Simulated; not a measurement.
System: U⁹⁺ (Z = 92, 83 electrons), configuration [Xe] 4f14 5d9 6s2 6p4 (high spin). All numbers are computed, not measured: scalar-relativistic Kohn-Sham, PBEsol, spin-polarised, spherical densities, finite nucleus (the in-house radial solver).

Wanted: the electron density ρ(r) on a logarithmic scale.

The density falls from 2.6×10⁶ electrons/bohr³ at the inner end (r = 0.00055 bohr) to 0.001 at r = 2.89 bohr, a common measure of the size of an atom or ion. The steps in the slope mark the shells; the radial density has its minima at 0.017, 0.075 and 0.21 bohr.

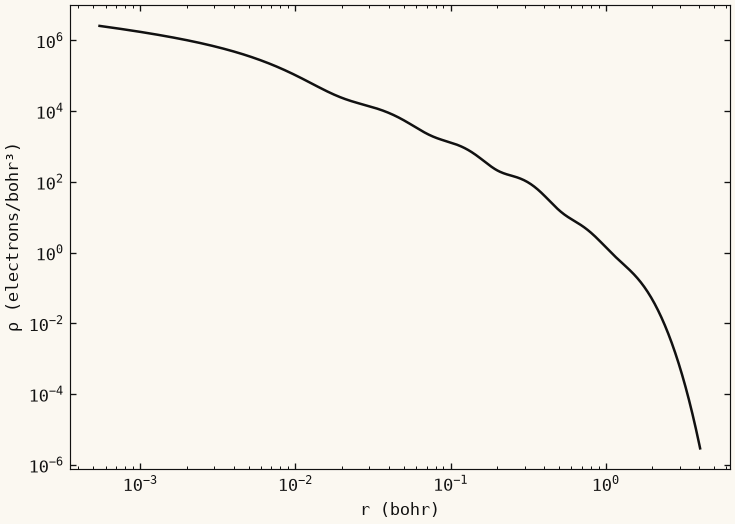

The run behind this took 0.31 s of wall time on one thread (processor not recorded).
